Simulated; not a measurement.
# Short-range order in amorphous Ga₂O₃

Amorphous Ga₂O₃ at 5.05 g/cm³. 80 atoms were held at 2800 K for 0.7 ps with the machine-learned potential MACE-MP-0b2 and cooled to 300 K within 2.7 ps, a quench that leaves the atoms little time to order. After that the atoms were relaxed with PBE in the fixed cell. The density was set from the start. g(r) compares the number of pairs at each distance with that of a uniform spread of atoms, here smoothed by 0.07 Å.

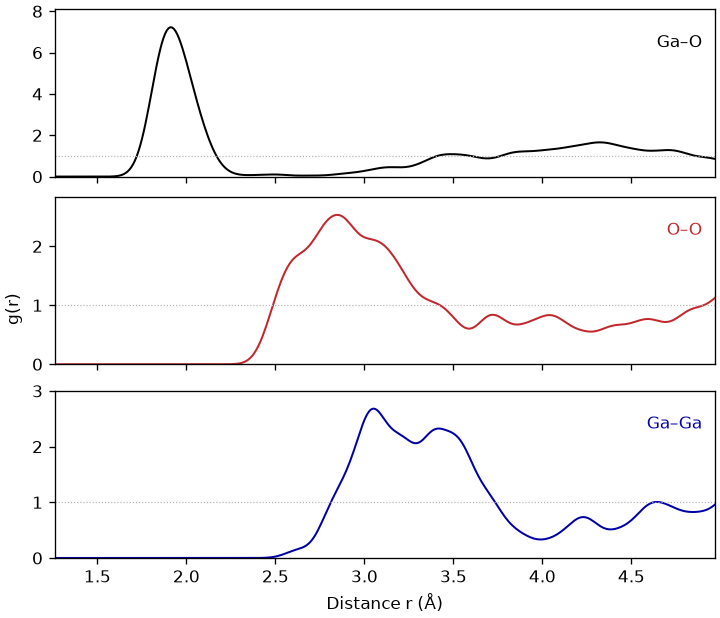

g(r) of Ga–O peaks at 1.9 Å. Counted to 2.4 Å, a Ga atom has 4.7 O neighbours on average, and 0.1 Å more makes that 4.8. The curves end at 5.0 Å, half the width of the periodic box.

Values given without a source come from calculations.

The run (relaxation of atoms, PBE, Ga2O3, 80 atoms, k-mesh 1×1×1, cutoff 420 eV) took 45 s on 4 threads of Intel Xeon 6975P-C (Granite Rapids), shared host.
